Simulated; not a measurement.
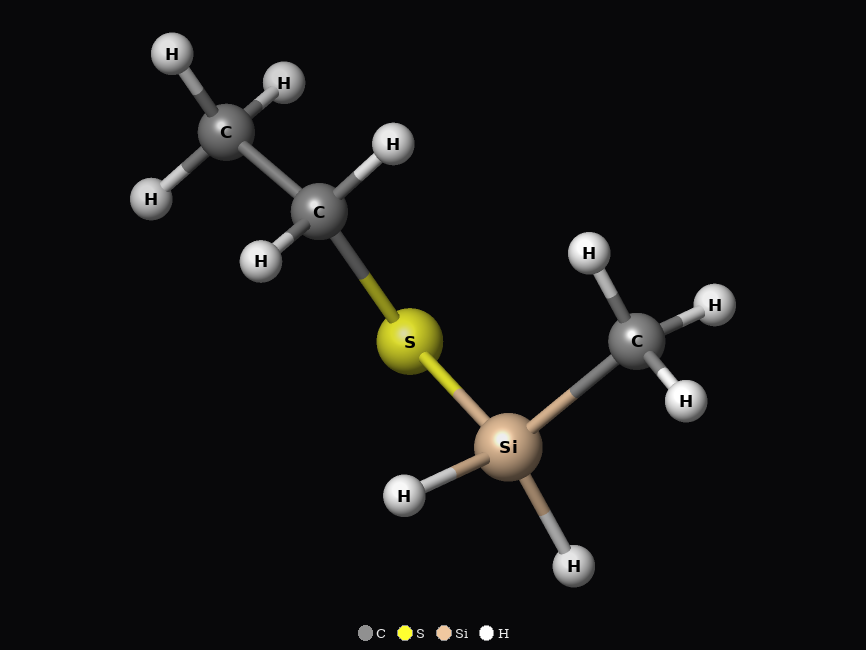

Computed geometry: PBE0-D4/def2-TZVP optimisation. No frequency run is at hand to confirm it as a minimum.

Question: Give the formula.

Answer: C₃H₁₀SSi, 15 atoms: 3 carbon, 10 hydrogen, 1 sulfur and 1 silicon.

Question: Describe its rings.

Answer: It has no ring.

Run time: the PBE0-D4/def2-TZVP relaxation behind this took 17 s (wall time) on one NVIDIA H100 GPU, with 2 threads of AMD EPYC 7R13. Shared host and GPU; development build.
